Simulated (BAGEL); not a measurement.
# Al2H6O2 (SMILES [OH+]1[AlH2-][OH+][AlH2-]1): B3LYP/def2-SVP (density fitting with qzvpp-jkfit)

Aim: the energy change on altering one bond length of Al2H6O2 at B3LYP/def2-SVP (density fitting with qzvpp-jkfit), from 2 runs. 

Program for the calculation: BAGEL 1.2.2.

1 further run of the same task is left out (set aside as unsound or not needed).

## (1) Starting point

The species is Al2H6O2 (10 atoms), meant as a singlet with charge 0. SMILES: `[OH+]1[AlH2-][OH+][AlH2-]1`. Geometry: a GFN2-xTB relaxation, a rough one for these elements and not checked as a minimum.

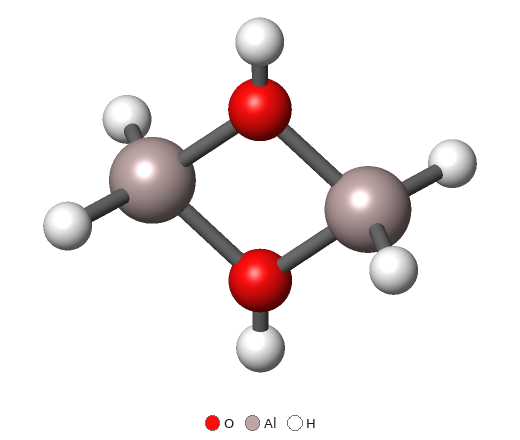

Viewed from a chosen angle; oxygen red, aluminium light grey, hydrogen white.

## (2) The energy at B3LYP/def2-SVP (density fitting with qzvpp-jkfit)

dft.json

```json
{ "bagel": [

{
  "title": "molecule",
  "basis": "svp",
  "df_basis": "qzvpp-jkfit",
  "angstrom": true,
  "geometry": [
    { "atom": "O", "xyz": [      -1.076710,       0.440900,      -0.351400 ] },
    { "atom": "Al", "xyz": [      -0.608230,      -0.650350,       1.051430 ] },
    { "atom": "O", "xyz": [       1.076820,      -0.438400,       0.352780 ] },
    { "atom": "Al", "xyz": [       0.607800,       0.649950,      -1.052130 ] },
    { "atom": "H", "xyz": [      -1.925330,       0.785010,      -0.627960 ] },
    { "atom": "H", "xyz": [      -1.112080,      -2.080860,       0.795970 ] },
    { "atom": "H", "xyz": [      -0.728470,       0.113980,       2.380490 ] },
    { "atom": "H", "xyz": [       1.926010,      -0.781210,       0.629740 ] },
    { "atom": "H", "xyz": [       1.113600,       2.080480,      -0.800860 ] },
    { "atom": "H", "xyz": [       0.726610,      -0.119490,      -2.378070 ] }
  ]
},

{
  "title": "ks",
  "xc_func": "b3lyp"
},

{
  "title": "print",
  "file": "orbitals.molden",
  "orbitals": true
}

]}
```

Command:

```sh
$ BAGEL_NUM_THREADS=1 BAGEL dft.json > dft.out
```

The log of the run:

```text
* using 1 threads per process

  ===============================================================
  ===============================================================

  *** Geometry ***

  { "atom" : "O", "xyz" : [     -2.034687,      0.833180,     -0.664050 ] },
  { "atom" : "Al", "xyz" : [     -1.149388,     -1.228983,      1.986915 ] },
  { "atom" : "O", "xyz" : [      2.034895,     -0.828456,      0.666658 ] },
  { "atom" : "Al", "xyz" : [      1.148576,      1.228227,     -1.988238 ] },
  { "atom" : "H", "xyz" : [     -3.638346,      1.483454,     -1.186672 ] },
  { "atom" : "H", "xyz" : [     -2.101527,     -3.932256,      1.504165 ] },
  { "atom" : "H", "xyz" : [     -1.376609,      0.215391,      4.498474 ] },
  { "atom" : "H", "xyz" : [      3.639631,     -1.476273,      1.190036 ] },
  { "atom" : "H", "xyz" : [      2.104399,      3.931537,     -1.513406 ] },
  { "atom" : "H", "xyz" : [      1.373094,     -0.225803,     -4.493901 ] },

  Number of auxiliary basis functions:      518

  Since a DF basis is specified, we compute 2- and 3-index integrals:
    o Being stored without compression. Storage requirement is 0.037 GB

  Number of basis functions:       94
  Number of electrons      :       48

    * METHOD: MOLECULE                             0.24

  *** Kohn-Sham DFT ***

    * Removing 19290 points whose weight is below 1.00e-10
    * Grid points: 129770

  === Nuclear Repulsion ===
   228.0237051127

       - DIIS with orbital gradients will be used.

  === KS iteration (b3lyp / svp) ===
      0       -608.64337801          0.11797174           0.42
      1       -601.59616300          0.11302738           0.41
      2       -611.85462029          0.12923746           0.40
      3       -633.22509353          0.07997923           0.41
      4       -636.93055945          0.05652285           0.42
      5       -636.52142129          0.06130492           0.42
      6       -636.56681169          0.06064204           0.42
      7       -634.78949019          0.07296005           0.41
      8       -638.71591576          0.01538907           0.42
      9       -638.83237544          0.00460766           0.40
     10       -638.84249583          0.00164997           0.42
     11       -638.84388497          0.00035065           0.43
     12       -638.84394177          0.00007929           0.43
     13       -638.84394550          0.00000607           0.43
     14       -638.84394551          0.00000215           0.42
     15       -638.84394552          0.00000022           0.43
     16       -638.84394552          0.00000004           0.43
     17       -638.84394552          0.00000001           0.43
     18       -638.84394552          0.00000000           0.43
    * SCF iteration converged.

    * Permanent dipole moment:
           (    0.000167,    -0.003245,    -0.000119) a.u.

    * METHOD: KS                                   8.59

    * METHOD: PRINT                                0.01

  ===============================================================
```

Run time: 9 s. Hardware: 1 thread of Arm Neoverse V2, shared host; peak memory 0.57 GiB.

## (3) The distorted shape at the same level

input.json

```json
{ "bagel" : [

{
  "title" : "molecule",
  "basis" : "svp",
  "df_basis" : "qzvpp-jkfit",
  "angstrom" : true,
  "geometry" : [
    { "atom" : "O", "xyz" : [      -0.949392,       0.389273,      -0.309908 ] },
    { "atom" : "Al", "xyz" : [      -0.480912,      -0.701977,       1.092922 ] },
    { "atom" : "O", "xyz" : [       1.204138,      -0.490027,       0.394272 ] },
    { "atom" : "Al", "xyz" : [       0.735118,       0.598323,      -1.010638 ] },
    { "atom" : "H", "xyz" : [      -1.925330,       0.785010,      -0.627960 ] },
    { "atom" : "H", "xyz" : [      -0.984762,      -2.132487,       0.837462 ] },
    { "atom" : "H", "xyz" : [      -0.601152,       0.062353,       2.421982 ] },
    { "atom" : "H", "xyz" : [       2.053328,      -0.832837,       0.671232 ] },
    { "atom" : "H", "xyz" : [       1.240918,       2.028853,      -0.759368 ] },
    { "atom" : "H", "xyz" : [       0.853928,      -0.171117,      -2.336578 ] }
  ]
},

{ "title" : "ks", "xc_func" : "b3lyp" },

{ "title" : "print", "file" : "orbitals.molden", "orbitals" : true }

]}
```

Command:

```sh
$ BAGEL_NUM_THREADS=1 BAGEL input.json > input.out
```

The log of the run:

```text
* using 1 threads per process

  ===============================================================
  ===============================================================

  *** Geometry ***

  { "atom" : "O", "xyz" : [     -1.794091,      0.735619,     -0.585641 ] },
  { "atom" : "Al", "xyz" : [     -0.908792,     -1.326544,      2.065323 ] },
  { "atom" : "O", "xyz" : [      2.275491,     -0.926017,      0.745066 ] },
  { "atom" : "Al", "xyz" : [      1.389172,      1.130667,     -1.909829 ] },
  { "atom" : "H", "xyz" : [     -3.638346,      1.483454,     -1.186672 ] },
  { "atom" : "H", "xyz" : [     -1.860930,     -4.029816,      1.582574 ] },
  { "atom" : "H", "xyz" : [     -1.136013,      0.117830,      4.576883 ] },
  { "atom" : "H", "xyz" : [      3.880228,     -1.573834,      1.268445 ] },
  { "atom" : "H", "xyz" : [      2.344995,      3.833977,     -1.434998 ] },
  { "atom" : "H", "xyz" : [      1.613690,     -0.323364,     -4.415492 ] },

  Number of auxiliary basis functions:      518

  Since a DF basis is specified, we compute 2- and 3-index integrals:
    o Being stored without compression. Storage requirement is 0.037 GB

  Number of basis functions:       94
  Number of electrons      :       48

    * METHOD: MOLECULE                             0.24

  *** Kohn-Sham DFT ***

    * Removing 19103 points whose weight is below 1.00e-10
    * Grid points: 129957

  === Nuclear Repulsion ===
   227.1307833953

       - DIIS with orbital gradients will be used.

  === KS iteration (b3lyp / svp) ===
      0       -608.64528714          0.11663877           0.44
      1       -601.81948633          0.10855847           0.42
      2       -610.87965103          0.12528920           0.42
      3       -631.72250557          0.08676905           0.42
      4       -637.22536701          0.05077717           0.42
      5       -635.23434386          0.05907437           0.42
      6       -637.91300271          0.03907322           0.42
      7       -638.52258719          0.02476975           0.43
      8       -638.80423069          0.00701908           0.44
      9       -638.82935203          0.00076402           0.41
     10       -638.82964034          0.00024597           0.43
     11       -638.82967452          0.00004489           0.42
     12       -638.82967542          0.00001984           0.44
     13       -638.82967563          0.00000082           0.43
     14       -638.82967563          0.00000027           0.42
     15       -638.82967563          0.00000002           0.43
     16       -638.82967563          0.00000002           0.42
     17       -638.82967563          0.00000000           0.41
    * SCF iteration converged.

    * Permanent dipole moment:
           (    0.093243,    -0.041042,     0.030227) a.u.

    * METHOD: KS                                   8.32

    * METHOD: PRINT                                0.01

  ===============================================================
```

Wall time 8.7 s (1 thread of Arm Neoverse V2, shared host); peak memory 0.57 GiB.

## (4) What came out

At B3LYP/def2-SVP (density fitting with qzvpp-jkfit):

| quantity | value |
| --- | --- |
| first shape: total energy | -638.84395 Eh |
| first shape: dipole moment | 0.01 D |
| first shape: HOMO energy | -7.42 eV |
| first shape: LUMO energy | -0.32 eV |
| first shape: HOMO–LUMO gap | 7.10 eV |
| distorted shape: total energy | -638.82968 Eh |
| distorted shape: dipole moment | 0.27 D |
| distorted shape: HOMO energy | -7.37 eV |
| distorted shape: LUMO energy | -0.54 eV |
| distorted shape: HOMO–LUMO gap | 6.82 eV |
| energy change with the O1–H5 bond stretched from 0.957 to 1.100 Å | 0.388 eV |

**Reading.** With the O1–H5 bond stretched from 0.957 to 1.100 Å the energy rises by 0.39 eV (9.0 kcal/mol). The first shape isn't relaxed at this level, so the change isn't measured from a minimum.
